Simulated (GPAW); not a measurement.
ZnHOF: atomisation calculation

System: ZnHOF, SMILES [OH][Zn][F].
Method: PBEsol/real-space grid, scalar-relativistic datasets (GPAW 26.7.0).

The geometry comes from this level: PBE0-D4/def2-TZVP.

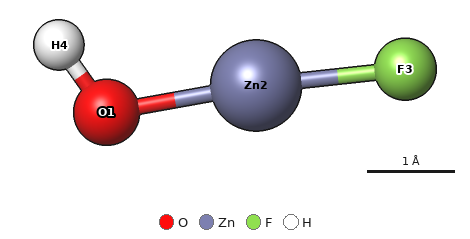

*The structure (ball-and-stick view, seen on its broad side; atoms are numbered from 1 in the order of the input). Sticks mark near contacts.*

## Input file (mol_atomise.py)
```python
from ase import Atoms
from ase.io import read
from gpaw import GPAW, setup_paths
from gpaw.atom.configurations import parameters
from gpaw.atom.generator import Generator

# Structure
atoms = read('mol.xyz')
atoms.set_cell([13.0, 13.0, 13.0])
atoms.center()

# Generate the setups first
for symbol in ['F', 'H', 'O', 'Zn']:
    Generator(symbol, xcname='PBEsol', scalarrel=True, nofiles=True, txt=None).run(**parameters[symbol])
setup_paths.insert(0, '.')

# Ground state
dft = GPAW(mode='fd',
           h=0.2,
           poissonsolver={'name': 'fast'},
           maxiter=150,
           xc='PBEsol',
           symmetry='off',
           txt='mol.txt')
atoms.calc = dft

xcs = ['GGA_X_OPTX+GGA_C_LYP', 'GGA_X_N12+GGA_C_N12', 'GGA_X_SOGGA11+GGA_C_SOGGA11', 'GGA_XC_B97_D', 'GGA_X_B88+GGA_C_P86', 'GGA_X_PBEINT+GGA_C_PBEINT', 'M06-L']
e = atoms.get_potential_energy()
e_mol = {'PBEsol': e}
for xc in xcs:
    e_mol[xc] = e + dft.get_xc_difference(xc)

# Spin-polarised atoms
e_atom = {}
for symbol in sorted(set(atoms.symbols)):
    atom = Atoms(symbol, cell=atoms.cell, pbc=atoms.pbc)
    atom.center()
    atom.calc = GPAW(mode='fd',
                     h=0.2,
                     xc='PBEsol',
                     maxiter=150,
                     poissonsolver={'name': 'fast'},
                     symmetry='off',
                     hund=True,
                     txt=f'{symbol}_atom.txt')
    e = atom.get_potential_energy()
    e_atom[symbol] = {'PBEsol': e}
    for xc in xcs:
        e_atom[symbol][xc] = e + atom.calc.get_xc_difference(xc)

atomisation = {xc: sum(e_atom[x][xc] for x in atoms.symbols) - e_mol[xc] for xc in e_mol}
for xc, de in atomisation.items():
    print(f'{xc:32} {de:9.3f} eV')
```

## File mol.xyz
```
4

O     -1.142400     0.290900    -0.276000
Zn     0.408800    -0.296000     0.310600
F      1.882200    -0.937700     0.974300
H     -1.093100     0.882500    -1.029300
```

Run on 1 thread of Arm Neoverse V2, 24 GiB of memory available, shared host.

Launch command:
```bash
python mol_atomise.py
```

## Log
```
PBEsol                              13.032 eV
GGA_X_OPTX+GGA_C_LYP                11.578 eV
GGA_X_N12+GGA_C_N12                 11.925 eV
GGA_X_SOGGA11+GGA_C_SOGGA11         12.302 eV
GGA_XC_B97_D                        11.721 eV
GGA_X_B88+GGA_C_P86                 12.299 eV
GGA_X_PBEINT+GGA_C_PBEINT           12.619 eV
M06-L                               11.262 eV
```

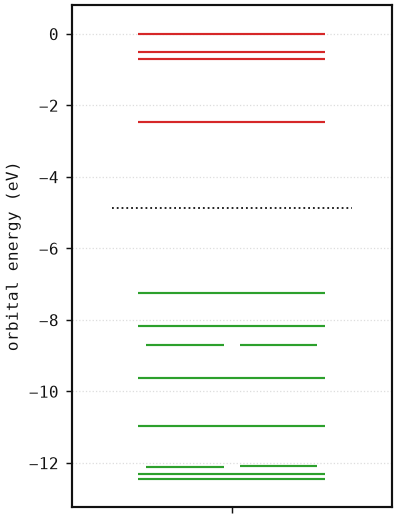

*Orbital energies near the frontier; the dotted line parts filled from empty levels, and levels within 0.02 eV of each other stand side by side.*

Highest filled −7.24 eV, lowest empty −2.48 eV, 4.76 eV apart.

## Summary

| quantity | value |
| --- | --- |
| outcome | converged |
| energy relative to the program's reference atoms | −17.2167 eV |
| atomisation energy | 13.032 eV |
| HOMO | −7.24 eV |
| LUMO | −2.48 eV |
| dipole moment | 1.92 D |
| wall time | 2.9 min |
| peak memory | 1.8 GiB |

Further notes kept with the run: datasets made with stock radii, not tested.
